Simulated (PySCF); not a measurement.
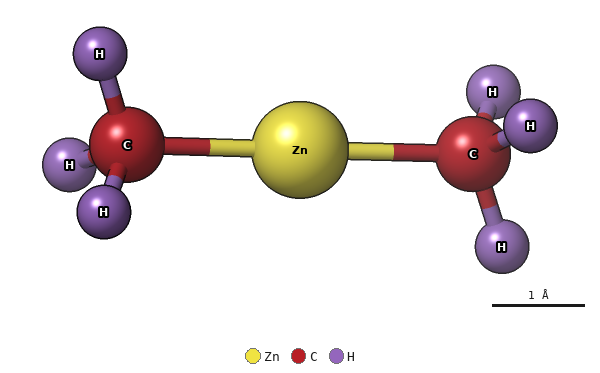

**Figure 1.** The input geometry (ball-and-stick view, seen at a tilt). Sticks mark near contacts.

## Spin–spin coupling calculation of C$_{2}$H$_{6}$Zn

System: C$_{2}$H$_{6}$Zn, SMILES [CH3][Zn][CH3].
Method: PBE/pcJ-1 Zn:pcSseg-1 indirect spin-spin coupling, non-relativistic, gas phase (PySCF 2.14.0).

The geometry comes from this level: PBE0-D3(BJ)/def2-SVP.

The input:
```
{"job": {"kind": "j", "xc": "PBE", "basis": "pcJ-1"}, "charge": 0, "multiplicity": 1}
Zn     0.003202     0.007047     0.000064
C     -0.004131    -0.013239     1.945673
H     -0.441395     0.910742     2.358161
H      1.016231    -0.106564     2.352258
H     -0.593265    -0.859943     2.334704
C      0.004995     0.015094    -1.945634
H     -1.021267     0.016516    -2.348222
H      0.516884    -0.873564    -2.350019
H      0.518757     0.903919    -2.346985
```

The first line tells a small driver script what to run in PySCF; the rest is the geometry in Å.

Machine: 1 CPU thread, shared host.

Output:
```
coarse grid: 32632 points
cycle   1  E = -1858.3564413338  dE = -3.502e-01  |g| = 1.650e+00  |ddm| = 2.466e+00
cycle   2  E = -1857.5414367672  dE =  8.150e-01  |g| = 3.450e+00  |ddm| = 2.402e+00
cycle   3  E = -1858.6362776990  dE = -1.095e+00  |g| = 1.819e-01  |ddm| = 1.596e+00
cycle   4  E = -1858.6401811481  dE = -3.903e-03  |g| = 1.373e-01  |ddm| = 2.377e-01
cycle   5  E = -1858.6446363142  dE = -4.455e-03  |g| = 3.176e-02  |ddm| = 1.052e-01
cycle   6  E = -1858.6447258928  dE = -8.958e-05  |g| = 1.526e-03  |ddm| = 1.815e-02
cycle   7  E = -1858.6447261872  dE = -2.944e-07  |g| = 3.342e-04  |ddm| = 1.042e-03
final grid: 67688 points
cycle   8  E = -1858.6447132244  dE =  1.826e-08  |g| = 7.471e-04  |ddm| = 1.487e-03
cycle   9  E = -1858.6447129704  dE =  2.540e-07  |g| = 2.043e-03  |ddm| = 1.484e-03
cycle  10  E = -1858.6447132844  dE = -3.139e-07  |g| = 1.198e-04  |ddm| = 7.570e-04
cycle  11  E = -1858.6447132884  dE = -3.981e-09  |g| = 1.018e-05  |ddm| = 1.819e-04
cycle  12  E = -1858.6447132884  dE = -3.092e-11  |g| = 1.424e-06  |ddm| = 8.748e-06
```

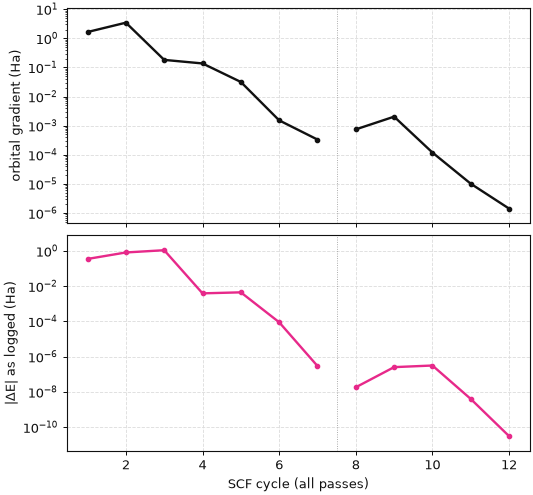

**Figure 2.** Convergence of the self-consistent field: orbital gradient and size of the energy change against the SCF cycle. The dotted line marks the change from a coarse to the final integration grid. The first 7 cycles use a coarse grid, the final grid takes over at cycle 8, and the field converges after 12 cycles in all.

```
converged SCF energy = -1858.6447132884

Indirect spin-spin couplings (Hz)
  i      j    bonds     total        FC       PSO       DSO        SD
  1 C    2 H    1    120.173   117.228     1.663     0.853     0.428
  1 C    3 H    1    120.116   117.170     1.664     0.854     0.428
  1 C    4 H    1    119.921   116.971     1.668     0.855     0.428
  1 C    5 C    2     18.439    18.295    -0.063    -0.250     0.457
  1 C    6 H    3     -0.907    -0.695     0.376    -0.625     0.037
  1 C    7 H    3     -0.909    -0.697     0.376    -0.625     0.037
  1 C    8 H    3     -0.888    -0.678     0.378    -0.628     0.039
  2 H    3 H    2    -12.163   -13.036     2.604    -1.967     0.236
  2 H    4 H    2    -12.160   -13.034     2.601    -1.962     0.236
  2 H    5 C    3     -0.893    -0.682     0.378    -0.627     0.039
  2 H    6 H    4     -0.282     0.234     0.995    -1.501    -0.009
  2 H    7 H    4     -0.410     0.194     1.473    -2.113     0.036
  2 H    8 H    4     -0.153     0.347     0.948    -1.444    -0.005
  3 H    4 H    2    -12.168   -13.043     2.599    -1.960     0.237
  3 H    5 C    3     -0.897    -0.686     0.377    -0.626     0.038
  3 H    6 H    4     -0.410     0.194     1.472    -2.112     0.036
  3 H    7 H    4     -0.153     0.345     0.940    -1.433    -0.005
  3 H    8 H    4     -0.282     0.235     1.000    -1.507    -0.009
  4 H    5 C    3     -0.915    -0.702     0.375    -0.624     0.036
  4 H    6 H    4     -0.152     0.345     0.934    -1.426    -0.005
  4 H    7 H    4     -0.281     0.233     0.986    -1.491    -0.010
  4 H    8 H    4     -0.410     0.194     1.472    -2.112     0.036
  5 C    6 H    1    119.990   117.041     1.666     0.854     0.428
  5 C    7 H    1    119.980   117.032     1.667     0.854     0.428
  5 C    8 H    1    120.221   117.277     1.662     0.853     0.429
  6 H    7 H    2    -12.168   -13.043     2.598    -1.959     0.237
  6 H    8 H    2    -12.167   -13.040     2.602    -1.965     0.236
  7 H    8 H    2    -12.159   -13.033     2.603    -1.965     0.236
```

Summary:

- outcome: converged
- total energy: −1858.644713 hartree
- HOMO: −6.01 eV
- LUMO: −0.22 eV
- dipole moment: 0.01 D
- wall time: 11 s
- peak memory: 0.75 GiB
